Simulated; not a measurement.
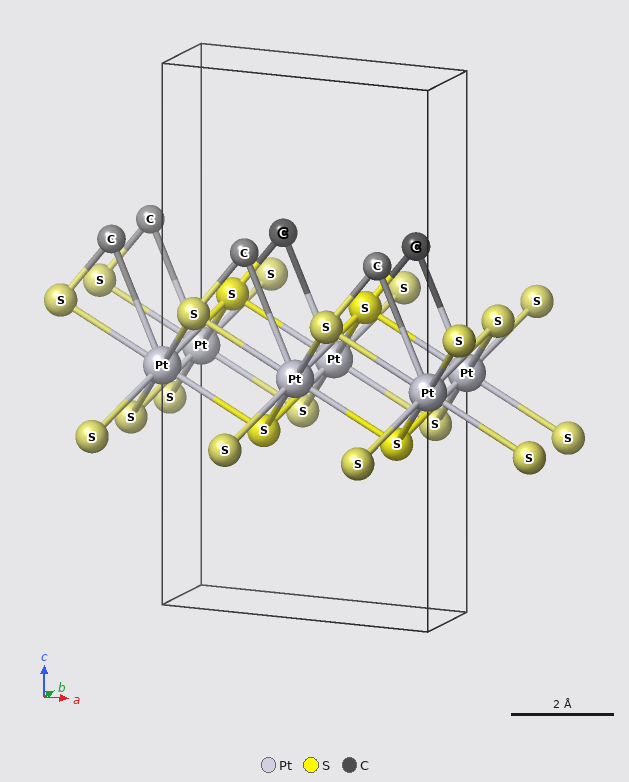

**Figure 1.** The input geometry (ball-and-stick view of the 2 × 1 repeat of the cell, with the vacuum cut short, seen slightly off an axis; neighbours outside the cell are drawn fainter). An atom can appear more than once, as a periodic image. Near neighbours in the periodic cell (some may lie outside the picture): Pt has 1 C at 2.68 Å and 6 S at 2.39 Å; S has 1 C at 1.60 Å and 3 Pt at 2.39 Å; S has 3 Pt at 2.39 Å; C has 1 Pt at 2.68 Å and 1 S at 1.60 Å.

# Single-point calculation of PtCS₂ (part 1 of 3)

- system: PtCS₂ (slab, 4 atoms in the cell)
- method: DFT, PBE, dispersion d3bj, plane waves, PAW, PAW set soft_1, Ueff = 6 eV on Pt d

The run did not end well.

Log:
```
Pt: projections on atomic orbitals take those of the free atom [Kr 4d10 4f14] 5s2 5p6 5d9 6s1, of charge +0.00 (hamiltonian.pseudopotentials.projection_atoms); the dataset's partial waves leave at most 9.1e-5 of an orbital's norm unspanned inside its sphere
S: projections on atomic orbitals take those of the free atom [Ne] 3s2 3p4, of charge +0.00 (hamiltonian.pseudopotentials.projection_atoms); the dataset's partial waves leave at most 1.5e-7 of an orbital's norm unspanned inside its sphere
C: projections on atomic orbitals take those of the free atom [He] 2s2 2p2, of charge +0.00 (hamiltonian.pseudopotentials.projection_atoms); the dataset's partial waves leave at most 3.5e-9 of an orbital's norm unspanned inside its sphere
Engine: dft, aarch64-unknown-linux-gnu
Pseudopotentials: kind: paw
Pseudopotential: Pt, paw, valence charge 18, recommended cutoff 420 eV (normal), [file]
Pseudopotential: S, paw, valence charge 6, recommended cutoff 420 eV (normal), [file]
Pseudopotential: C, paw, valence charge 4, recommended cutoff 420 eV (normal), [file]
Functional definition: PBE
  parameter kappa = 0.804
  parameter beta = 0.06672455060314922
  exchange = pbe_x(kappa = kappa, mu = beta*pi^2/3)
  correlation = pbe_c(beta = beta)
Crystal: 4 atoms, lattice volume = 195.317 Å³
Basis set: ecut = 420 eV, 3775 PW (Γ), exchange–correlation on 48×48×250 points (8 copies of the dense FFT grid, shifted against one another)
Bands: 22, of which v1, the nominal top of the filled ones, is band 17 counted from 1 (16 counted from 0)
Symmetry: 2 space group operations
k-points: 25 of 81 (time reversal used)
Non-local potential: Pt, projectors of the file, l = 0: 3, l = 1: 2, l = 2: 2, l = 3: 1
Non-local potential: S, projectors of the file, l = 0: 2, l = 1: 2, l = 2: 1
Non-local potential: C, projectors of the file, l = 0: 2, l = 1: 2, l = 2: 1
PAW form: soft (Blöchl's): semilocal exchange-correlation on the pseudo side does not see the compensation charge
PAW one-centre angular grid: Pt, 590 points (default); XC on 64 Gauss nodes
PAW one-centre angular grid: S, 110 points (default); XC on 64 Gauss nodes
PAW one-centre angular grid: C, 110 points (default); XC on 64 Gauss nodes
Initial density: superposition of atomic densities (neutral atoms: chi_scale 0, normalization atom)
Starting moments: Σ|m| = 2 μB on 1 of 4 sites
Initial wavefunctions: pseudopotential atomic-orbital guess
Functional: x = pbe(κ = 0.804, μ = 0.2195149727645171), c = pbe(β = 0.06672455060314922)
spin=Collinear: DOS-adaptive Kerker preconditioning applied to the charge; magnetization (m = ρ↑ − ρ↓) channel mixes plain (no charge-response kernel on spin).
```

Run time: a run of the calculation behind this (4 atoms in its input) was stopped at its time limit after 3.6 min of wall time on one thread of Arm Neoverse V1, with a peak memory of 0.96 GiB. Command: `dft run input.yaml --threads 1 --pin off --max-ram 3072MiB --backend cpu --events-out ev --progress --plain --runs-dir out`. The host was shared with other jobs. The program was a development build.
